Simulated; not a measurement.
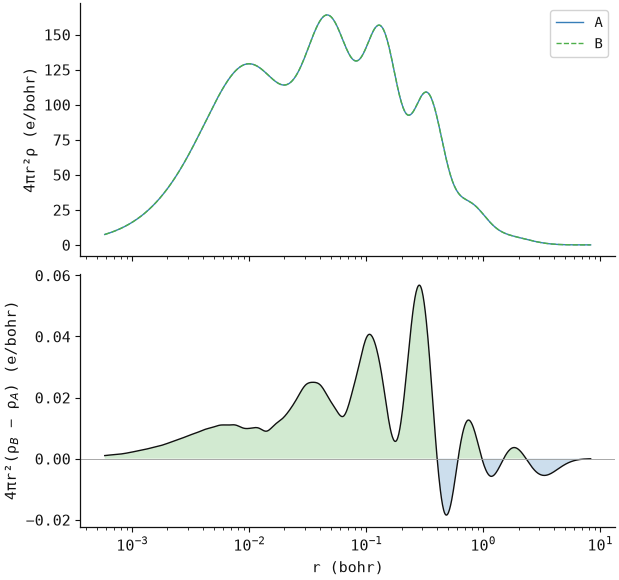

Atomic radon (Rn) in [Xe] 4f14 5d10 6s2 6p6 was computed by two methods: Slater X-alpha with alpha = 0.846; Slater X-alpha with alpha = 0.854. Both runs are Dirac and spherical. Computed with the in-house radial solver.

The plot shows both radial densities and the radial density of run B less that of run A; on the logarithmic r axis, areas aren't charges.

A is Slater X-alpha with alpha = 0.846 and B is Slater X-alpha with alpha = 0.854.

Where does the charge move between the methods?

B holds 0.016 electrons more than A where the difference is positive (most at r = 0.28 bohr) and as many fewer where it is negative (most at r = 0.48 bohr), out of 86 electrons.

Cost: two timed runs behind this needed 0.15 s of wall time each, on one thread (processor not recorded).
